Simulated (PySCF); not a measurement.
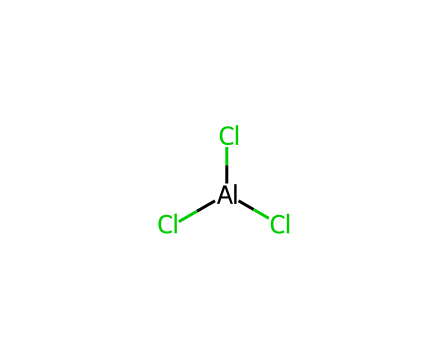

The drawing above gives the connectivity. Computed geometry: PBE0-D3(BJ)/def2-SVP optimisation. No frequency run is at hand to confirm it as a minimum.

Describe the 3D structure.

The molecule is AlCl₃. As SMILES it reads `[Cl][Al]([Cl])[Cl]`. All atoms lie on one plane. Coordination: 1 Al trigonal planar.

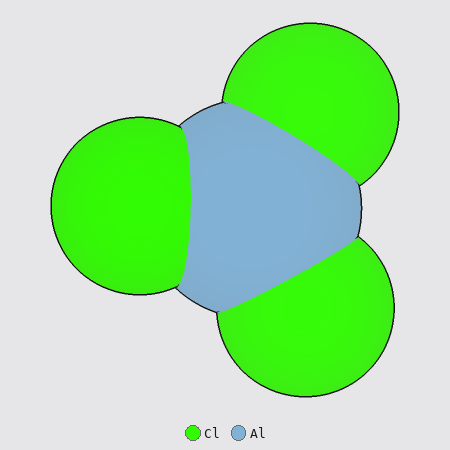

Time and hardware: the PBE0-D3(BJ)/def2-SVP geometry optimisation behind this (4 atoms in its input) took 16 s of wall time on one thread (processor not recorded).
